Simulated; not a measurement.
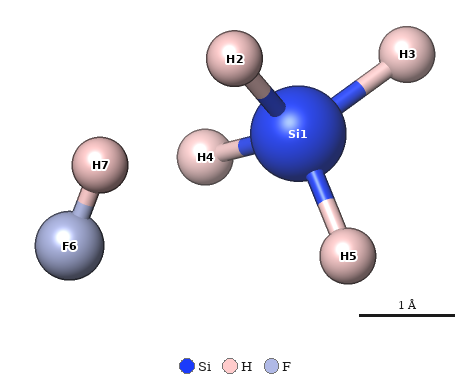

**Figure 1.** The starting structure (ball-and-stick view, seen at a tilt; atoms are numbered from 1 in the order of the input). Bond lengths as drawn: F–H 0.94 Å and H–Si 1.50 to 1.51 Å.

# Nudged elastic band, with input and output: SiH₅F

SiH₅F, computed with RKS PBE/def2-SVP.

It belongs to a series of runs on one base structure; here: band between the two ends. Figures and captions count atoms from 1; the log counts them from 0 in places.

Input file
```yaml
crystal:
  periodic: [false, false, false]
  atoms:
    - { symbol: Si, position_ang: [0.252052, -0.00042, -0.107093] }
    - { symbol: H, position_ang: [0.201948, -0.00137, 1.404022] }
    - { symbol: H, position_ang: [1.702043, 0.0008, -0.501843] }
    - { symbol: H, position_ang: [-0.416374, 1.235825, -0.626001] }
    - { symbol: H, position_ang: [-0.414987, -1.236713, -0.627588] }
    - { symbol: F, position_ang: [-2.441424, -0.000144, 1.299181] }
    - { symbol: H, position_ang: [-1.648958, 0.002022, 1.79972] }
basis:
  gaussian: { orbitals: def2-SVP }
hamiltonian:
  xc: pbe
neb:
  order_check: false
  images: 7
  f_tol: 0.05
  max_iterations: 60
  final_atoms:
    - { symbol: Si, position_ang: [-0.22799692, -5.479e-05, -0.77112689] }
    - { symbol: H, position_ang: [-0.62568184, 0.00022251, 3.53617878] }
    - { symbol: H, position_ang: [1.1471162, 0.00042888, -0.16923252] }
    - { symbol: H, position_ang: [-0.43706293, 1.23103784, -1.60276861] }
    - { symbol: H, position_ang: [-0.43629713, -1.23143303, -1.60253938] }
    - { symbol: F, position_ang: [-1.33105146, -0.00028433, 0.44800737] }
    - { symbol: H, position_ang: [-0.85472591, 8.293e-05, 2.80187924] }
  initial_path:
    images:
      - { positions_ang: [[0.252052, -0.00042, -0.107093], [0.201948, -0.00137, 1.404022], [1.702043, 0.0008, -0.501843], [-0.416374, 1.235825, -0.626001], [-0.414987, -1.236713, -0.627588], [-2.441424, -0.000144, 1.299181], [-1.648958, 0.002022, 1.79972]] }
      - { positions_ang: [[0.19164452, -0.00029568, -0.07751288], [0.14137748, -0.00103917, 1.50814542], [1.62661093, 0.00067248, -0.48542549], [-0.47816319, 1.22472401, -0.59299791], [-0.47704425, -1.22537949, -0.59422677], [-2.28086441, -0.00015728, 1.11355995], [-1.48926108, 0.00147513, 1.76885568]] }
      - { positions_ang: [[0.13123705, -0.00017135, -0.04793276], [0.08080695, -0.00070835, 1.61226884], [1.55117886, 0.00054495, -0.46900797], [-0.53995238, 1.21362301, -0.55999482], [-0.5391015, -1.21404597, -0.56086555], [-2.12030481, -0.00017056, 0.92793889], [-1.32956416, 0.00092827, 1.73799136]] }
      - { positions_ang: [[0.07082957, -4.703e-05, -0.01835264], [0.02023643, -0.00037752, 1.71639227], [1.47574679, 0.00041743, -0.45259046], [-0.60174158, 1.20252202, -0.52699172], [-0.60115875, -1.20271246, -0.52750432], [-1.95974522, -0.00018384, 0.74231784], [-1.16986724, 0.0003814, 1.70712703]] }
      - { positions_ang: [[0.0104221, 7.729e-05, 0.01122749], [-0.04033409, -4.67e-05, 1.82051569], [1.40031472, 0.0002899, -0.43617294], [-0.66353077, 1.19142103, -0.49398863], [-0.663216, -1.19137895, -0.4941431], [-1.79918563, -0.00019711, 0.55669679], [-1.01017032, -0.00016546, 1.67626271]] }
      - { positions_ang: [[-0.04918266, 4.427e-05, -0.18436111], [-0.18667103, 2.06e-05, 2.24943146], [1.33701509, 0.00032465, -0.36943784], [-0.60691381, 1.20132523, -0.77118363], [-0.60648629, -1.20139247, -0.77124217], [-1.68215209, -0.00021892, 0.52952443], [-0.97130922, -0.00010337, 1.95766684]] }
      - { positions_ang: [[-0.10878741, 1.125e-05, -0.3799497], [-0.33300797, 8.791e-05, 2.67834723], [1.27371546, 0.00035939, -0.30270273], [-0.55029685, 1.21122943, -1.04837862], [-0.54975657, -1.21140599, -1.04834124], [-1.56511854, -0.00024072, 0.50235208], [-0.93244812, -4.127e-05, 2.23907098]] }
      - { positions_ang: [[-0.16839216, -2.177e-05, -0.57553829], [-0.4793449, 0.00015521, 3.10726301], [1.21041583, 0.00039414, -0.23596763], [-0.49367989, 1.22113364, -1.32557362], [-0.49302685, -1.22141951, -1.32544031], [-1.448085, -0.00026253, 0.47517973], [-0.89358702, 2.083e-05, 2.52047511]] }
      - { positions_ang: [[-0.22799692, -5.479e-05, -0.77112689], [-0.62568184, 0.00022251, 3.53617878], [1.1471162, 0.00042888, -0.16923252], [-0.43706293, 1.23103784, -1.60276861], [-0.43629713, -1.23143303, -1.60253938], [-1.33105146, -0.00028433, 0.44800737], [-0.85472591, 8.293e-05, 2.80187924]] }
```

Machine: 1 thread of Intel Xeon (Granite Rapids), 32 GiB of memory available, shared host.

Command:
```bash
dft run input.yaml --threads 1 --pin off --max-ram 2048MiB --backend cpu --events-out ev --progress --plain --runs-dir out
```

The program's output
```
Engine: dft, x86_64-unknown-linux-gnu
Functional definition: PBE
  parameter kappa = 0.804
  parameter beta = 0.06672455060314922
  exchange = pbe_x(kappa = kappa, mu = beta*pi^2/3)
  correlation = pbe_c(beta = beta)
634 factors; their error is unknown
mean field evaluation 1: about -10661.7948 eV, gradient 3.1e1 eV
mean field evaluation 2: about -10659.6419 eV, gradient 5.2e1 eV
mean field evaluation 4: about -10663.5764 eV, gradient 6.2e-1 eV
mean field evaluation 8: about -10663.5332 eV, gradient 9.5e-2 eV
mean field -10663.53317250 eV, -391.8776160871 hartree, gradient 7.9e-5 eV, S^2 0.000000; 0 other end points of the search recorded, 0 dependent functions left out
the calculation of the forces begins
reference -10663.53319947 eV, -391.8776170780 hartree; 14, 14 occupied and 43, 43 virtual orbitals, 634 factors
634 factors; their error is unknown
mean field evaluation 16: about -10659.2833 eV, gradient 5.9e1 eV
mean field -10664.44389287 eV, -391.9110844433 hartree, gradient 3.7e-5 eV, S^2 0.000000; 0 other end points of the search recorded, 0 dependent functions left out
[... from here on the field's lines of each further geometry are left out, up to the last ...]
NEB iter   1: max|band force component| = 5.045e0 eV/Å  barrier→ = 2.5616 eV  barrier← = 3.4723 eV  Δτ_max = 0.2000 Å  (201 SCF iters)
NEB iter   2: max|band force component| = 2.817e0 eV/Å  barrier→ = 1.6282 eV  barrier← = 2.5389 eV  Δτ_max = 0.2000 Å  (204 SCF iters)
NEB iter   3: max|band force component| = 2.749e0 eV/Å  barrier→ = 1.1900 eV  barrier← = 2.1007 eV  Δτ_max = 0.2000 Å  (184 SCF iters)
NEB iter   4: max|band force component| = 2.625e0 eV/Å  barrier→ = 1.3937 eV  barrier← = 2.3044 eV  Δτ_max = 0.1780 Å  (184 SCF iters)
NEB iter   5: max|band force component| = 2.310e0 eV/Å  barrier→ = 1.0782 eV  barrier← = 1.9889 eV  Δτ_max = 0.0894 Å  (181 SCF iters)
NEB iter   6: max|band force component| = 7.549e-1 eV/Å  barrier→ = 0.9220 eV  barrier← = 1.8328 eV  Δτ_max = 0.0542 Å  (178 SCF iters)
NEB iter   7: max|band force component| = 8.395e-1 eV/Å  barrier→ = 0.9366 eV  barrier← = 1.8473 eV  CI = image 2  Δτ_max = 0.1725 Å  (175 SCF iters)
NEB iter   8: max|band force component| = 1.855e0 eV/Å  barrier→ = 1.2101 eV  barrier← = 2.1208 eV  CI = image 2  Δτ_max = 0.0484 Å  (180 SCF iters)
NEB iter   9: max|band force component| = 6.652e-1 eV/Å  barrier→ = 1.1053 eV  barrier← = 2.0161 eV  CI = image 2  Δτ_max = 0.0483 Å  (172 SCF iters)
NEB iter  10: max|band force component| = 2.020e-1 eV/Å  barrier→ = 1.1194 eV  barrier← = 2.0301 eV  CI = image 2  Δτ_max = 0.0135 Å  (164 SCF iters)
NEB iter  11: max|band force component| = 1.519e-1 eV/Å  barrier→ = 1.1174 eV  barrier← = 2.0281 eV  CI = image 2  Δτ_max = 0.0054 Å  (157 SCF iters)
NEB iter  12: max|band force component| = 5.855e-2 eV/Å  barrier→ = 1.1168 eV  barrier← = 2.0275 eV  CI = image 2  Δτ_max = 0.0045 Å  (132 SCF iters)
the calculation of the forces begins
reference -10664.44164181 eV, -391.9110017184 hartree; 14, 14 occupied and 43, 43 virtual orbitals, 634 factors
634 factors; their error is unknown
mean field -10662.41660506 eV, -391.8365829902 hartree, gradient 6.6e-6 eV, S^2 0.000000; 1 other end points of the search recorded, 0 dependent functions left out
the calculation of the forces begins
reference -10662.41663323 eV, -391.8365840258 hartree; 14, 14 occupied and 43, 43 virtual orbitals, 634 factors
NEB iter  13: max|band force component| = 2.890e-2 eV/Å  barrier→ = 1.1166 eV  barrier← = 2.0273 eV  CI = image 2  Δτ_max = 0.0000 Å  (279 SCF iters)
```

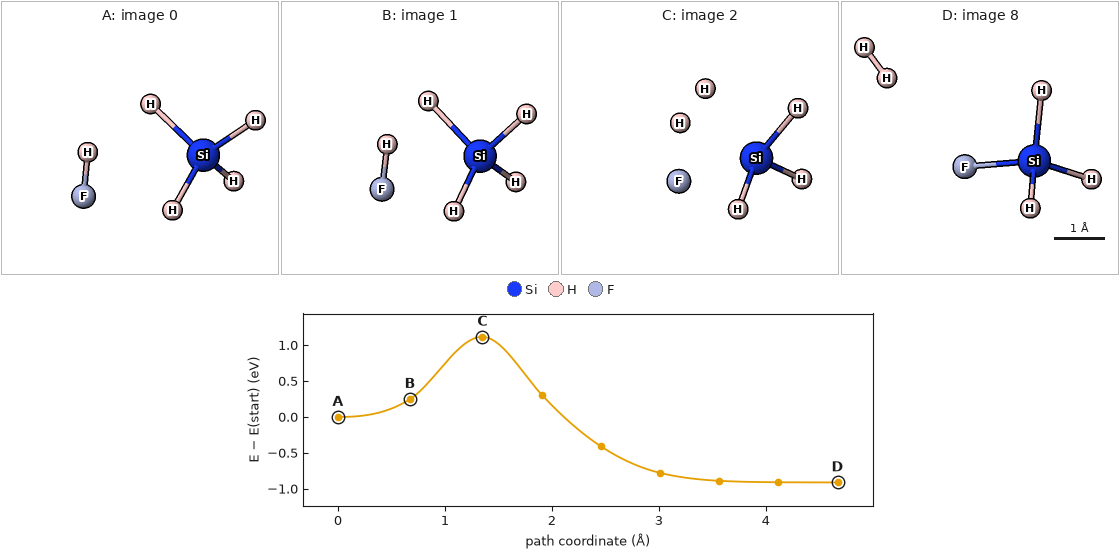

**Figure 2.** Images of the last band (counted from 0; ball-and-stick, seen at a tilt) above the energy along the path; the line is a cubic interpolation that uses the forces. The highest image is number 2, 1.117 eV above the start and 2.027 eV above the end (the climbing image); the end lies 0.911 eV below the start. The path is 4.67 Å long. The band converged in 13 iterations.

```
Total energy: -10662.41663323 eV, -391.8365840258 hartree
Atom 0 at    -0.202962     0.000238    -0.045388 Å, force    -0.008013    -0.000106     0.016749 eV/Å
Atom 1 at     0.064728    -0.001362     1.676019 Å, force    -0.003582    -0.000044    -0.008353 eV/Å
Atom 2 at     1.314723     0.000941    -0.064837 Å, force     0.004378     0.000144    -0.005324 eV/Å
Atom 3 at    -0.562147     1.283002    -0.731392 Å, force     0.000581     0.000194     0.000778 eV/Å
Atom 4 at    -0.561428    -1.283252    -0.730325 Å, force     0.000743    -0.000258     0.000935 eV/Å
Atom 5 at    -1.897633     0.000988     0.900747 Å, force    -0.020600     0.000426    -0.025987 eV/Å
Atom 6 at    -0.920980    -0.000556     1.635573 Å, force     0.026493    -0.000356     0.021202 eV/Å
Dipole moment:     0.156396    -0.000206     0.066017 e Å
this run last wrote the band of iteration 13 to [file]
```

The last band as extended XYZ (Å, eV, eV/Å)
```
7
Properties=species:S:1:pos:R:3:forces:R:3 image=0 energy=-10663.53317
Si    0.2521   -0.0004   -0.1071    0.0005   0.0007   0.0015
H     0.2019   -0.0014    1.4040    0.0003   0.0001  -0.0008
H     1.7020    0.0008   -0.5018    0.0001  -0.0003  -0.0005
H    -0.4164    1.2358   -0.6260    0.0000  -0.0002  -0.0001
H    -0.4150   -1.2367   -0.6276   -0.0001  -0.0001   0.0000
F    -2.4414   -0.0001    1.2992   -0.0002   0.0001   0.0007
H    -1.6490    0.0020    1.7997   -0.0006  -0.0003  -0.0008
7
Properties=species:S:1:pos:R:3:forces:R:3 image=1 energy=-10663.28291
Si    0.0610    0.0000   -0.0480    0.3947  -0.0004  -0.0025
H     0.1069   -0.0008    1.4969    0.0677   0.0008  -0.2724
H     1.5335    0.0006   -0.2679    0.3251  -0.0004  -0.3101
H    -0.5251    1.2481   -0.6419    0.0509  -0.0533   0.1350
H    -0.5245   -1.2484   -0.6418    0.0510   0.0532   0.1337
F    -2.1240    0.0007    1.1285   -0.3420  -0.0005   0.3431
H    -1.2935   -0.0002    1.6146   -0.5473   0.0006  -0.0269
7
Properties=species:S:1:pos:R:3:forces:R:3 image=2 energy=-10662.41661
Si   -0.2030    0.0002   -0.0454   -0.0080  -0.0001   0.0167
H     0.0647   -0.0014    1.6760   -0.0036   0.0000  -0.0084
H     1.3147    0.0009   -0.0648    0.0044   0.0001  -0.0053
H    -0.5621    1.2830   -0.7314    0.0006   0.0002   0.0008
H    -0.5614   -1.2833   -0.7303    0.0007  -0.0003   0.0009
F    -1.8976    0.0010    0.9007   -0.0206   0.0004  -0.0260
H    -0.9210   -0.0006    1.6356    0.0265  -0.0004   0.0212
7
Properties=species:S:1:pos:R:3:forces:R:3 image=3 energy=-10663.22003
Si   -0.3702    0.0004   -0.1652   -0.5122   0.0006  -0.3607
H     0.1076   -0.0015    1.8708    0.1207  -0.0011   0.5989
H     1.1504    0.0013    0.0695   -0.4996   0.0007   0.4184
H    -0.5622    1.3042   -0.8575    0.0071   0.0681  -0.3875
H    -0.5613   -1.3046   -0.8555    0.0070  -0.0680  -0.3853
F    -1.8437    0.0013    0.7118    0.1605   0.0016  -0.5888
H    -0.6862   -0.0010    1.8665    0.7165  -0.0019   0.7050
7
Properties=species:S:1:pos:R:3:forces:R:3 image=4 energy=-10663.94025
Si   -0.4270    0.0005   -0.3279   -0.1110   0.0004  -0.2941
H     0.1649   -0.0017    2.1298    0.1265  -0.0009   0.4573
H     0.9892    0.0017    0.2035   -0.2961   0.0007   0.2144
H    -0.5575    1.2921   -1.0619   -0.0129  -0.0212  -0.3650
H    -0.5565   -1.2928   -1.0591   -0.0131   0.0210  -0.3637
F    -1.7751    0.0015    0.6378    0.1277   0.0009  -0.1080
H    -0.6036   -0.0013    2.1183    0.1788  -0.0009   0.4592
7
Properties=species:S:1:pos:R:3:forces:R:3 image=5 energy=-10664.31105
Si   -0.4060    0.0005   -0.4655   -0.0148   0.0002  -0.0937
H     0.0959   -0.0015    2.5021    0.0259  -0.0003   0.2340
H     0.8781    0.0018    0.3123   -0.0822   0.0003   0.0175
H    -0.4743    1.2547   -1.2794   -0.0025  -0.0256  -0.1443
H    -0.4735   -1.2558   -1.2764   -0.0026   0.0254  -0.1440
F    -1.7322    0.0014    0.5102    0.0385   0.0002  -0.0305
H    -0.6536   -0.0011    2.3372    0.0376  -0.0002   0.1610
7
Properties=species:S:1:pos:R:3:forces:R:3 image=6 energy=-10664.42167
Si   -0.3643    0.0002   -0.5887    0.0001   0.0000  -0.0185
H    -0.0749   -0.0006    2.9530   -0.0101   0.0000   0.0649
H     0.8708    0.0010    0.2624   -0.0014   0.0000  -0.0169
H    -0.4123    1.2347   -1.4384   -0.0027  -0.0031  -0.0239
H    -0.4117   -1.2355   -1.4369   -0.0027   0.0031  -0.0239
F    -1.6824    0.0004    0.3952    0.0083   0.0000  -0.0078
H    -0.6908   -0.0003    2.4937    0.0084   0.0000   0.0261
7
Properties=species:S:1:pos:R:3:forces:R:3 image=7 energy=-10664.44161
Si   -0.2983    0.0000   -0.6916    0.0007   0.0000  -0.0020
H    -0.3537    0.0002    3.3047   -0.0038   0.0000   0.0066
H     0.9895    0.0004    0.0784    0.0023   0.0000  -0.0045
H    -0.4032    1.2315   -1.5417   -0.0011  -0.0001  -0.0020
H    -0.4025   -1.2317   -1.5415   -0.0011   0.0001  -0.0020
F    -1.5425   -0.0003    0.3833    0.0028   0.0000   0.0007
H    -0.7549    0.0001    2.6487    0.0002   0.0000   0.0031
7
Properties=species:S:1:pos:R:3:forces:R:3 image=8 energy=-10664.44389
Si   -0.2280   -0.0001   -0.7711    0.0021   0.0000   0.0081
H    -0.6257    0.0002    3.5362   -0.0021   0.0000  -0.0041
H     1.1471    0.0004   -0.1692   -0.0074   0.0000  -0.0038
H    -0.4371    1.2310   -1.6028   -0.0002  -0.0018   0.0015
H    -0.4363   -1.2314   -1.6025   -0.0002   0.0018   0.0016
F    -1.3311   -0.0003    0.4480    0.0056   0.0000  -0.0076
H    -0.8547    0.0001    2.8019    0.0021   0.0000   0.0042
```

Key numbers

| quantity | value |
| --- | --- |
| outcome | converged |
| highest image above the start | 1.117 eV |
| highest image above the end | 2.027 eV |
| wall time | 51 s |
| peak memory | 0.11 GiB |

Notes

Whether the highest image is a saddle point, and of what order, was not checked.
